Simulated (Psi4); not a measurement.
Single-point calculation of CS

The run: single-point calculation of CS (carbon monosulfide), multiplicity 3, SMILES [C-]#[S+]. Method and program: MP3/cc-pVTZ, UHF (Psi4 1.11).

The geometry is that of the parent species in another charge or spin state.

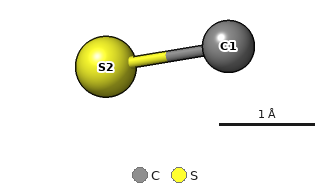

The input geometry (ball-and-stick view, seen at a tilt; atoms are numbered from 1 in the order of the input). Bond lengths as drawn: C–S 1.53 Å.

## The input (run.py)
```python
import numpy as np
from ase.calculators.psi4 import Psi4
from ase import Atoms

a = Atoms(['C', 'S'], positions=[
    [0.000000, 0.000000, 0.000000],
    [0.000000, 0.000000, 1.534941],
])
calc = Psi4(atoms=a, method='mp3', basis='cc-pVTZ', memory='1600MB', num_threads=1, charge=0, multiplicity=3, label='calc', reference='uhf')
calc.psi4.set_options({'puream': True, 'e_convergence': 1e-09, 'd_convergence': 1e-08, 'scf_type': 'pk', 'num_frozen_docc': 6, 'maxiter': 100, 'mp_type': 'conv'})
a.calc = calc

print(f'energy: {a.get_potential_energy():.6f} eV')
```

Machine: 1 thread of AMD EPYC (Zen 5), 32 GiB of memory available, shared host.

Launched with:
```bash
python run.py
```

## What the program printed
```
=> Loading Basis Set <=

    Name: CC-PVTZ
    Role: ORBITAL
    Keyword: BASIS

         ---------------------------------------------------------
                                   SCF
                              UHF Reference
                        1 Threads,   1525 MiB Core
         ---------------------------------------------------------

  ==> Geometry <==

    Molecular point group: c1
    Full point group: C_inf_v

    Geometry (in Angstrom), charge = 0, multiplicity = 3:

       Center              X                  Y                   Z               Mass
    ------------   -----------------  -----------------  -----------------  -----------------
         C            0.000000000000     0.000000000000    -1.116054840944    12.000000000000
         S            0.000000000000     0.000000000000     0.418886159056    31.972071174400

  Running in c1 symmetry.

  Rotational constants: A = ************  B =      0.82005  C =      0.82005 [cm^-1]
  Rotational constants: A = ************  B =  24584.35004  C =  24584.35004 [MHz]
  Nuclear repulsion =   33.096394079199136

  Charge       = 0
  Multiplicity = 3
  Electrons    = 22
  Nalpha       = 12
  Nbeta        = 10

  ==> Algorithm <==

  SCF Algorithm Type is PK.
  DIIS enabled.
  MOM disabled.
  Fractional occupation disabled.
  Guess Type is SAD.
  Energy threshold   = 1.00e-09
  Density threshold  = 1.00e-08
  Integral threshold = 1.00e-12

  ==> Primary Basis <==

  Basis Set: CC-PVTZ
    Blend: CC-PVTZ
    Number of shells: 22
    Number of basis functions: 64
    Number of Cartesian functions: 74
    Spherical Harmonics?: true
    Max angular momentum: 3

  ==> Integral Setup <==

  Using in-core PK algorithm.
   Calculation information:
      Number of atoms:                   2
      Number of AO shells:              22
      Number of primitives:             86
      Number of atomic orbitals:        74
      Number of basis functions:        64

      Integral cutoff                 1.00e-12
      Number of threads:                 1

  Performing in-core PK
  Using 4328480 doubles for integral storage.
  We computed 32131 shell quartets total.
  Whereas there are 32131 unique shell quartets.

  ==> DiskJK: Disk-Based J/K Matrices <==

    J tasked:                  Yes
    K tasked:                  Yes
    wK tasked:                  No
    Memory [MiB]:             1144
    Schwarz Cutoff:          1E-12

  Minimum eigenvalue in the overlap matrix is 1.7079647828E-03.
  Reciprocal condition number of the overlap matrix is 4.3201613699E-04.
    Using symmetric orthogonalization.

  ==> Pre-Iterations <==

  SCF Guess: Superposition of Atomic Densities via on-the-fly atomic UHF (no occupation information).

   -------------------------
    Irrep   Nso     Nmo
   -------------------------
     A         64      64
   -------------------------
    Total      64      64
   -------------------------

  ==> Iterations <==

                        Total Energy        Delta E     RMS |[F,P]|

   @UHF iter SAD:  -434.69225938829283   -4.34692e+02   0.00000e+00
   @UHF iter   1:  -435.22233929627492   -5.30080e-01   2.86246e-03 DIIS/ADIIS
   @UHF iter   2:  -435.25153364289309   -2.91943e-02   1.01257e-03 DIIS/ADIIS
   @UHF iter   3:  -435.25797546510449   -6.44182e-03   5.26084e-04 DIIS/ADIIS
   @UHF iter   4:  -435.26037684950091   -2.40138e-03   3.31687e-04 DIIS/ADIIS
   @UHF iter   5:  -435.26162874492815   -1.25190e-03   2.89139e-04 DIIS/ADIIS
   @UHF iter   6:  -435.26343463107435   -1.80589e-03   2.61762e-04 DIIS/ADIIS
   @UHF iter   7:  -435.26594874013421   -2.51411e-03   2.36672e-04 DIIS/ADIIS
   @UHF iter   8:  -435.26953059923090   -3.58186e-03   1.04290e-04 DIIS/ADIIS
   @UHF iter   9:  -435.26974555804577   -2.14959e-04   5.19209e-05 DIIS
   @UHF iter  10:  -435.26979350327406   -4.79452e-05   3.80186e-05 DIIS
   @UHF iter  11:  -435.26982116172809   -2.76585e-05   1.43124e-05 DIIS
   @UHF iter  12:  -435.26982593741587   -4.77569e-06   7.09361e-06 DIIS
   @UHF iter  13:  -435.26982717632040   -1.23890e-06   2.58838e-06 DIIS
   @UHF iter  14:  -435.26982736700478   -1.90684e-07   2.59476e-07 DIIS
   @UHF iter  15:  -435.26982736801745   -1.01267e-09   1.63459e-07 DIIS
   @UHF iter  16:  -435.26982736868484   -6.67399e-10   2.52991e-08 DIIS
   @UHF iter  17:  -435.26982736867853    6.30962e-12   2.81732e-08 DIIS
   @UHF iter  18:  -435.26982736870104   -2.25100e-11   2.13509e-09 DIIS
  Energy and wave function converged.

  ==> Post-Iterations <==

   @Spin Contamination Metric:   3.760822915E-01
   @S^2 Expected:                2.000000000E+00
   @S^2 Observed:                2.376082291E+00
   @S   Expected:                1.000000000E+00
   @S   Observed:                1.000000000E+00

    Orbital Energies [Eh]
    ---------------------

    Alpha Occupied:

       1A    -91.988599     2A    -11.345147     3A     -8.991598
       4A     -6.675817     5A     -6.673825     6A     -6.660879
       7A     -1.114008     8A     -0.764207     9A     -0.555789
      10A     -0.551877    11A     -0.482791    12A     -0.314925

    Alpha Virtual:

      13A      0.039903    14A      0.214721    15A      0.348025
      16A      0.392318    17A      0.393002    18A      0.419207
      19A      0.469845    20A      0.497495    21A      0.515467
      22A      0.527138    23A      0.533901    24A      0.604398
      25A      0.639386    26A      0.762830    27A      0.869762
      28A      0.870262    29A      1.100542    30A      1.166085
      31A      1.171521    32A      1.295008    33A      1.792024
      34A      1.796730    35A      1.819942    36A      1.820007
      37A      1.925958    38A      1.925960    39A      1.929586
      40A      1.976269    41A      1.976355    42A      2.089562
      43A      2.175379    44A      2.182247    45A      2.227196
      46A      2.240536    47A      2.545616    48A      2.546724
      49A      2.736408    50A      2.757362    51A      2.931500
      52A      2.931500    53A      3.159619    54A      3.159655
      55A      3.264155    56A      3.264204    57A      3.401466
      58A      3.401782    59A      3.583831    60A      3.767477
      61A      3.834614    62A      3.842964    63A      4.183154
      64A      7.850227

    Beta Occupied:

       1A    -91.991282     2A    -11.280679     3A     -8.994591
       4A     -6.684603     5A     -6.672063     6A     -6.668032
       7A     -1.049355     8A     -0.606727     9A     -0.468264
      10A     -0.420436

    Beta Virtual:

      11A      0.018398    12A      0.122376    13A      0.145257
      14A      0.228263    15A      0.372268    16A      0.394376
      17A      0.413949    18A      0.472284    19A      0.507761
      20A      0.509725    21A      0.530724    22A      0.551416
      23A      0.631310    24A      0.676989    25A      0.706683
      26A      0.789352    27A      0.952205    28A      0.952480
      29A      1.156860    30A      1.221435    31A      1.240792
      32A      1.336073    33A      1.788219    34A      1.803009
      35A      1.803251    36A      1.813172    37A      1.908336
      38A      1.908462    39A      1.959703    40A      1.982827
      41A      1.983751    42A      2.107777    43A      2.173437
      44A      2.211335    45A      2.270531    46A      2.296214
      47A      2.576627    48A      2.600699    49A      2.798193
      50A      2.828120    51A      3.007965    52A      3.007969
      53A      3.224163    54A      3.224378    55A      3.386328
      56A      3.386415    57A      3.502174    58A      3.522225
      59A      3.672202    60A      3.804109    61A      3.880376
      62A      3.900619    63A      4.214087    64A      7.884582

    Final Occupation by Irrep:
              A
    DOCC [    10 ]
    SOCC [     2 ]
    NA   [    12 ]
    NB   [    10 ]

  @UHF Final Energy:  -435.26982736870104

   => Energetics <=

    Nuclear Repulsion Energy =             33.0963940791991362
    One-Electron Energy =                -665.7769484424126176
    Two-Electron Energy =                 197.4107269945124301
    Total Energy =                       -435.2698273687010442

  UHF NO Occupations:
  HONO-2 :   10  A 1.8062923
  HONO-1 :   11  A 1.0000000
  HONO-0 :   12  A 1.0000000
  LUNO+0 :   13  A 0.1937077
  LUNO+1 :   14  A 0.0073237
  LUNO+2 :   15  A 0.0042120
  LUNO+3 :   16  A 0.0015933

Computation Completed

Properties will be evaluated at   0.000000,   0.000000,   0.000000 [a0]

Properties computed using the SCF density matrix

 Multipole Moments:

 ------------------------------------------------------------------------------------
     Multipole            Electronic (a.u.)      Nuclear  (a.u.)        Total (a.u.)
 ------------------------------------------------------------------------------------

 L = 1.  Multiply by 2.5417464519 to convert [e a0] to [Debye]
 Dipole X            :         -0.0000000            0.0000000           -0.0000000
 Dipole Y            :         -0.0000000            0.0000000           -0.0000000
 Dipole Z            :         -0.2212147            0.0110540           -0.2101608
 Magnitude           :                                                    0.2101608

 ------------------------------------------------------------------------------------

	total time  =          1 seconds =       0.02 minutes
 MINTS: Wrapper to libmints.

   Calculation information:
      Number of threads:                 1
      Number of atoms:                   2
      Number of AO shells:              22
      Number of SO shells:              22
      Number of primitives:             86
      Number of atomic orbitals:        74
      Number of basis functions:        64

      Number of irreps:                  1
      Integral cutoff                 1.00e-12
      Number of functions per irrep: [  64 ]

 OEINTS: Overlap, kinetic, potential, dipole, and quadrupole integrals
         stored in file 35.

      Computing two-electron integrals...done
      Computed 436435 non-zero two-electron integrals.
        Stored in file 33.

  Module OCC Options:
  ----------------------------------------------------------------------------
  ACTIVE                        => (empty)
  BASIS_RELATIVISTIC            => (empty)
  BENCH                         => (empty)
  CACHELEVEL                    => (empty)
  CCL_ENERGY                    => (empty)
  CC_MAXITER                    => (empty)
  CC_TYPE                       => (empty)
  CEPA_OS_SCALE                 => (empty)
  CEPA_SOS_SCALE                => (empty)
  CEPA_SS_SCALE                 => (empty)
  CEPA_TYPE                     => (empty)
  CI_TYPE                       => (empty)
  CUBEPROP_BASIS_FUNCTIONS      => (empty)
  CUBEPROP_FILEPATH             => (empty)
  CUBEPROP_ISOCONTOUR_THRESHOLD => (empty)
  CUBEPROP_ORBITALS             => (empty)
  CUBEPROP_TASKS                => (empty)
  CUBIC_BASIS_TOLERANCE         => (empty)
  CUBIC_BLOCK_MAX_POINTS        => (empty)
  CUBIC_GRID_OVERAGE            => (empty)
  CUBIC_GRID_SPACING            => (empty)
  CUTOFF                        => (empty)
  DDX                           => (empty)
  DEBUG                         => (empty)
  DERTYPE                       => (empty)
  DF_BASIS_CC                   => (empty)
  DIE_IF_NOT_CONVERGED          => (empty)
  DIIS_MAX_VECS                 => (empty)
  DIIS_MIN_VECS                 => (empty)
  DKH_ORDER                     => (empty)
  DOCC                          => (empty)
  DO_DIIS                       => (empty)
  DO_LEVEL_SHIFT                => (empty)
  DO_SCS                        => (empty)
  DO_SOS                        => (empty)
  E3_SCALE                      => (empty)
  EA_POLES                      => (empty)
  EKT_EA                        => (empty)
  EKT_IP                        => (empty)
  EP_EA_POLES                   => (empty)
  EP_IP_POLES                   => (empty)
  EP_MAXITER                    => (empty)
  EXTERNAL_POTENTIAL_SYMMETRY   => (empty)
  E_CONVERGENCE                 => 1e-09           !
  FREEZE_CORE                   => (empty)
  FREEZE_CORE_POLICY            => (empty)
  FROZEN_DOCC                   => (empty)
  FROZEN_UOCC                   => (empty)
  INTEGRAL_PACKAGE              => (empty)
  IP_POLES                      => (empty)
  LEVEL_SHIFT                   => (empty)
  LITERAL_CFOUR                 => (empty)
  LS_THC_BASIS_TOLERANCE        => (empty)
  LS_THC_DF                     => (empty)
  LS_THC_PRUNING_SCHEME         => (empty)
  LS_THC_RADIAL_POINTS          => (empty)
  LS_THC_SPHERICAL_POINTS       => (empty)
  LS_THC_S_EPSILON              => (empty)
  LS_THC_WEIGHTS_TOLERANCE      => (empty)
  MAT_NUM_COLUMN_PRINT          => (empty)
  MAX_MOGRAD_CONVERGENCE        => (empty)
  MAX_RADIAL_MOMENT             => (empty)
  MBIS_D_CONVERGENCE            => (empty)
  MBIS_MAXITER                  => (empty)
  MBIS_PRUNING_SCHEME           => (empty)
  MBIS_RADIAL_POINTS            => (empty)
  MBIS_SPHERICAL_POINTS         => (empty)
  MOGRAD_DAMPING                => (empty)
  MOLDEN_WITH_VIRTUAL           => (empty)
  MO_MAXITER                    => (empty)
  MO_READ                       => (empty)
  MO_STEP_MAX                   => (empty)
  MO_WRITE                      => (empty)
  MP2_OS_SCALE                  => (empty)
  MP2_SOS_SCALE                 => (empty)
  MP2_SOS_SCALE2                => (empty)
  MP2_SS_SCALE                  => (empty)
  MP2_TYPE                      => (empty)
  MP_TYPE                       => CONV            !
  NAT_ORBS                      => (empty)
  NUM_FROZEN_DOCC               => 6               !
  NUM_FROZEN_UOCC               => (empty)
  NUM_GPUS                      => (empty)
  OCC_ORBS_PRINT                => (empty)
  OEPROP                        => (empty)
  OPT_METHOD                    => (empty)
  ORBITAL_OPTIMIZER_PACKAGE     => (empty)
  ORB_OPT                       => FALSE           !
  ORB_RESP_SOLVER               => (empty)
  ORTH_TYPE                     => (empty)
  OS_SCALE                      => (empty)
  PARENT_SYMMETRY               => (empty)
  PCG_BETA_TYPE                 => (empty)
  PCG_CONVERGENCE               => (empty)
  PCG_MAXITER                   => (empty)
  PCM                           => (empty)
  PE                            => (empty)
  PRINT                         => (empty)
  PRINT_NOONS                   => (empty)
  PROPERTIES                    => (empty)
  PROPERTIES_ORIGIN             => (empty)
  PUREAM                        => TRUE            !
  QC_MODULE                     => (empty)
  RAS1                          => (empty)
  RAS2                          => (empty)
  RAS3                          => (empty)
  RAS4                          => (empty)
  RELATIVISTIC                  => (empty)
  RELAXED                       => (empty)
  REMP_A                        => (empty)
  RESTRICTED_DOCC               => (empty)
  RESTRICTED_UOCC               => (empty)
  RMS_MOGRAD_CONVERGENCE        => (empty)
  R_CONVERGENCE                 => (empty)
  SCF_TYPE                      => PK              !
  SCREENING                     => (empty)
  SCS_TYPE                      => (empty)
  SOCC                          => (empty)
  SOS_TYPE                      => (empty)
  SPIN_SCALE_TYPE               => NONE            !
  SS_SCALE                      => (empty)
  SYMMETRIZE                    => (empty)
  TPDM_ABCD_TYPE                => (empty)
  WFN                           => (empty)
  WFN_TYPE                      => OMP3            !
  WRITER_FILE_LABEL             => (empty)
  ZORA_BASIS_TOLERANCE          => (empty)
  ZORA_NR_DEBUG                 => (empty)
  ZORA_PRUNING_SCHEME           => (empty)
  ZORA_RADIAL_POINTS            => (empty)
  ZORA_SPHERICAL_POINTS         => (empty)

 ==============================================================================
 ==============================================================================
 ==============================================================================

                             MP3

 ==============================================================================
 ==============================================================================
 ==============================================================================

	MO spaces per irreps...

	IRREP   FC   AOCC  BOCC  AVIR    BVIR  FV
	==========================================
	   A     6     6     4    52     54     0
	==========================================

	Computing MP2 energy using SCF MOs (Canonical MP2)...
	==============================================================================
	Nuclear Repulsion Energy (a.u.)    :    33.09639407919914
	SCF Energy (a.u.)                  :  -435.26982736870104
	REF Energy (a.u.)                  :  -435.26982736870104
	Alpha-Alpha Contribution (a.u.)    :    -0.04121660278788
	Alpha-Beta Contribution (a.u.)     :    -0.17163421368673
	Beta-Beta Contribution (a.u.)      :    -0.02550694872084
	Scaled_SS Correlation Energy (a.u.):    -0.02224118383624
	Scaled_OS Correlation Energy (a.u.):    -0.20596105642408
	SCS-MP2 Total Energy (a.u.)        :  -435.49802960896136
	SOS-MP2 Total Energy (a.u.)        :  -435.49295184649378
	SCSN-MP2 Total Energy (a.u.)       :  -435.38726081935636
	SCS-MP2-VDW Total Energy (a.u.)    :  -435.52288093797443
	SOS-PI-MP2 Total Energy (a.u.)     :  -435.51011526786249
	MP2 Correlation Energy (a.u.)      :    -0.23835776519544
	MP2 Total Energy (a.u.)            :  -435.50818513389646
	==============================================================================

	Computing MP3 energy using SCF MOs (Canonical MP3)...
	==============================================================================
	Nuclear Repulsion Energy (a.u.)    :    33.09639407919914
	SCF Energy (a.u.)                  :  -435.26982736870104
	REF Energy (a.u.)                  :  -435.26982736870104
	Alpha-Alpha Contribution (a.u.)    :    -0.04271461457221
	Alpha-Beta Contribution (a.u.)     :    -0.19394777178419
	Beta-Beta Contribution (a.u.)      :    -0.02531217469532
	MP2.5 Correlation Energy (a.u.)    :    -0.25016616312357
	MP2.5 Total Energy (a.u.)          :  -435.51999353182464
	SCS-MP3 Total Energy (a.u.)        :  -435.50393380792542
	3rd Order Energy (a.u.)            :    -0.02361679585630
	MP3 Correlation Energy (a.u.)      :    -0.26197456105172
	MP3 Total Energy (a.u.)            :  -435.53180192975276
	==============================================================================

	total time  =          2 seconds =       0.03 minutes
```

## Standard output
```
energy: -11851.423988 eV
```

## Summary

- outcome: converged
- total energy: −435.531802 hartree
- SCF energy: −435.269827 hartree
- MP2 energy: −435.508185 hartree
- correlation energy: −0.261975 hartree
- basis functions: 64
- ⟨S²⟩: 2.376
- wall time: 3.6 s
- peak memory: 0.46 GiB

## Remarks

Further notes kept with the run: spin contaminated. ⟨S²⟩ is 2.38 against 2.00 for a pure state: the solution is spin-contaminated.
